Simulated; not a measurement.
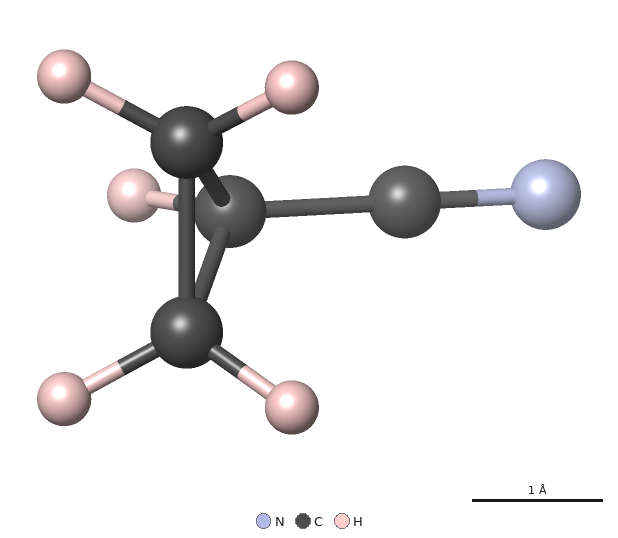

Every bond is drawn as one stick, whatever its order.

The computed structure is the end point of a PBE0-D4/def2-TZVP optimisation.

Question: What is the molecular formula?

Answer: C₄H₅N, 10 atoms: 4 carbon, 5 hydrogen and 1 nitrogen.

Question: Name functional groups in it.

Answer: Among them: nitrile.

The parts below concern this one geometry. Atoms keep their numbers from picture to picture.

### Shape

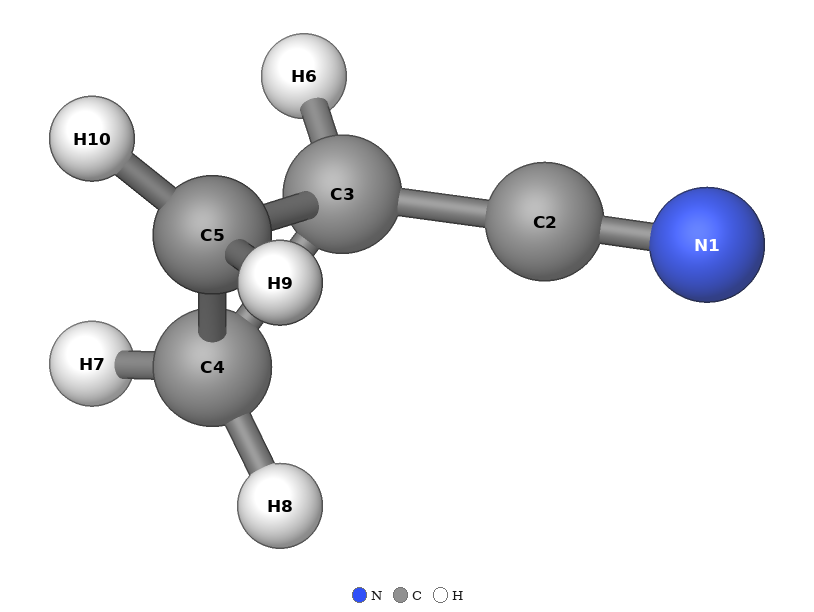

Atoms carry their numbers in the input.

What are the angles N1–C2–C3, C2–C3–C4, C2–C3–H6, C4–C3–C5, C4–C3–H6, C3–C4–C5, C3–C4–H8, C3–C4–H7, C5–C4–H8, C5–C4–H7?

```csv
angle,degrees
N1–C2–C3,179.5
C2–C3–C4,119.0
C2–C3–H6,114.1
C4–C3–C5,59.1
C4–C3–H6,117.4
C3–C4–C5,60.5
C3–C4–H8,116.9
C3–C4–H7,116.5
C5–C4–H8,118.1
C5–C4–H7,118.8
```

### Vibrations

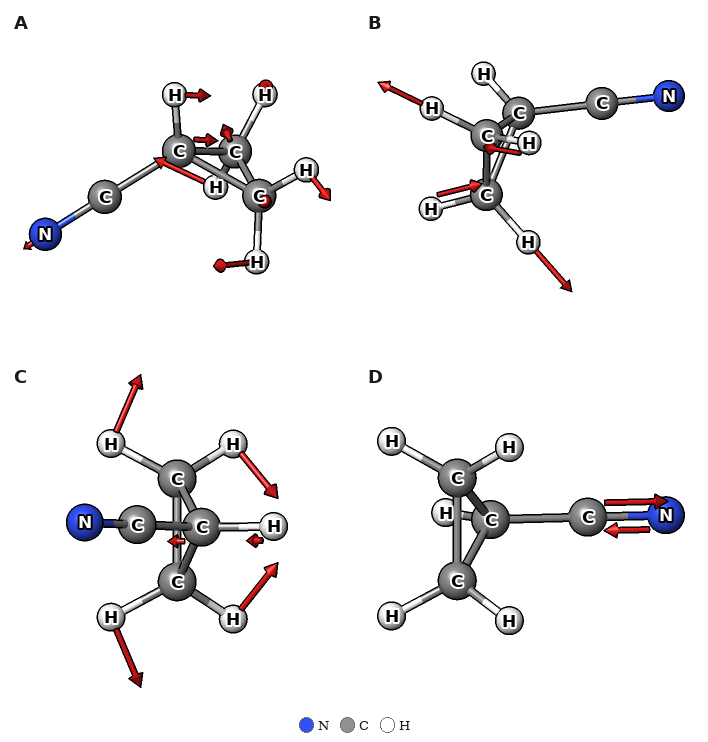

4 normal modes of one molecule or complex, as arrows. Harmonic vibrations computed with RKS PBE0-D4/def2-TZVP at a stationary point of the same level.

Question: Match the panels to the wavenumbers 820 cm⁻¹, 986 cm⁻¹, 2375 cm⁻¹, 3251 cm⁻¹.

Answer: A: 986 cm⁻¹
B: 3251 cm⁻¹, out-of-phase stretching of 4 C–H bonds
C: 820 cm⁻¹, C–C–H bending
D: 2375 cm⁻¹

### Charges

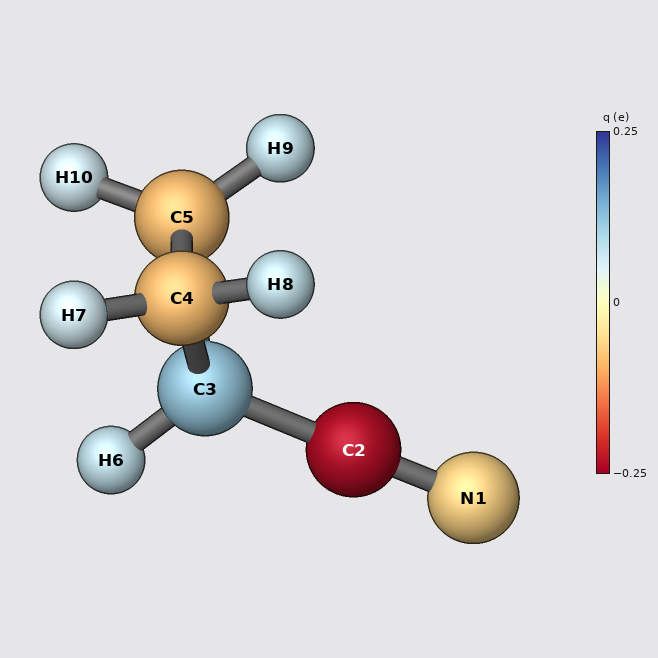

Atoms are coloured by their Mulliken charges. Level of theory: RKS r2SCAN-D4/def2-TZVPP.

Give the Mulliken charges atom by atom.

```csv
atom,value (e)
N1,−0.06
C2,−0.23
C3,0.11
C4,−0.08
C5,−0.08
H6,0.07
H7,0.06
H8,0.07
H9,0.07
H10,0.06
```

### Levels of theory compared

Program: an electronic-structure code.

At this fixed geometry, give dipole (D) at these levels: B3LYP-D4/def2-TZVPP; PBE-D4/def2-TZVPP; PBE0-D4/def2-TZVP; r2SCAN-D4/def2-TZVPP; ωB97M-V/def2-TZVPP.

```csv
level,dipole (D)
B3LYP-D4/def2-TZVPP,4.36
PBE-D4/def2-TZVPP,4.29
PBE0-D4/def2-TZVP,4.37
r2SCAN-D4/def2-TZVPP,4.42
ωB97M-V/def2-TZVPP,4.32
```

Mulliken values depend strongly on the basis set and can even reverse the polarity of a bond.

Wall-clock times with 10 atoms in the input: PBE-D4/def2-TZVPP single point, 1.4 s; B3LYP-D4/def2-TZVPP single point, 2.3 s; r2SCAN-D4/def2-TZVPP single point, 2.8 s; wB97M-V/def2-TZVPP single point, 6.5 s; PBE0-D4/def2-TZVP relaxation, 11 s; PBE0-D4/def2-TZVP vibrational analysis, 76 s. They ran on 4 threads of Arm Neoverse V2. Launch command: `dft run in.yaml --threads 4 --pin off --events-out ev --progress --plain --max-ram 10444MiB`. This isn't a like-for-like benchmark. The hosts were shared with other jobs. The program was a development build.
